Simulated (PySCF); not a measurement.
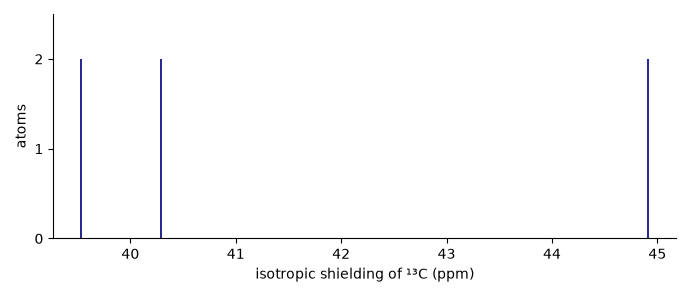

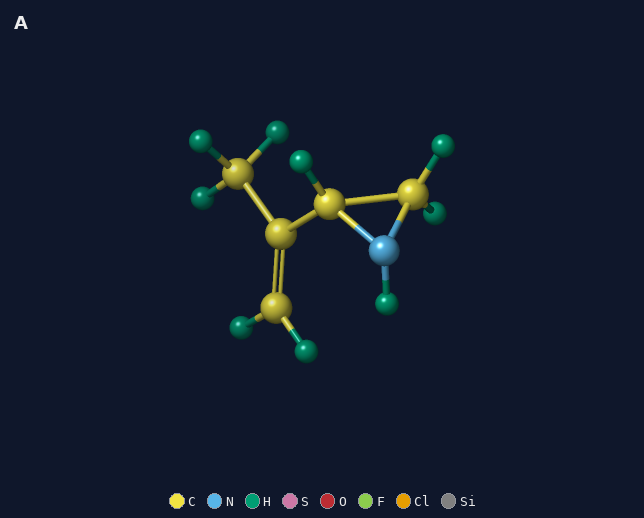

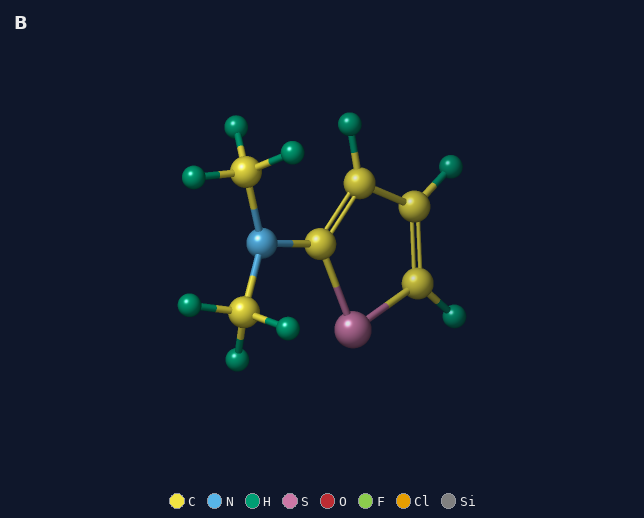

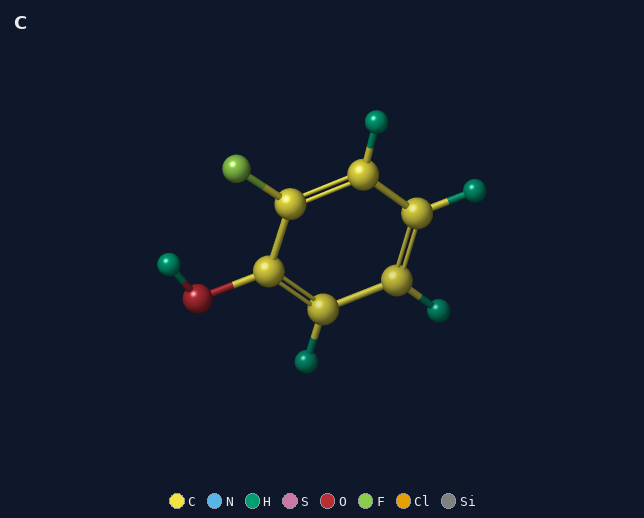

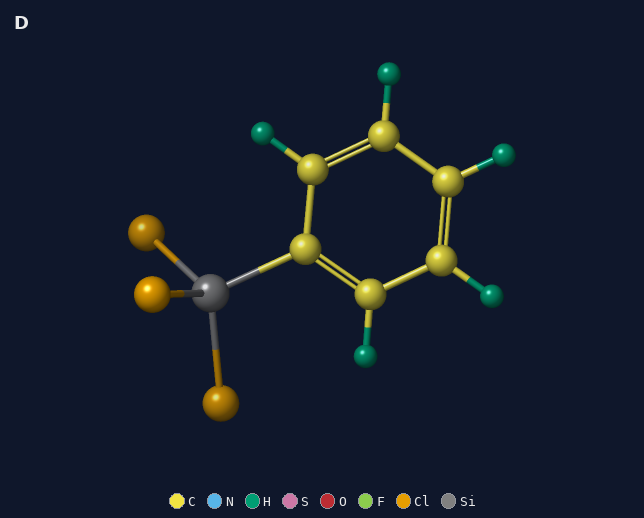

The sticks are computed shieldings of one of the molecules, for one fixed geometry (PBE0-D3(BJ)/def2-SVP) with near-equal lines merged to their mean. Low shielding means a high chemical shift. Method: GIAO B3LYP/pcSseg-1 NMR shielding, non-relativistic, gas phase (PySCF 2.14.0).

### Which molecule gives this pattern?

D, `Cl[Si](Cl)(Cl)c1ccccc1`. Its 6 C atoms give lines at 39.5 (2 atoms), 40.3 (2 atoms), 44.9 (2 atoms) ppm.

Cost: 4 timed runs behind this (B3LYP/pcSseg-1 NMR shielding; inputs of 13 to 17 atoms) took 13 to 42 s of wall time each, on one thread (processor not recorded).
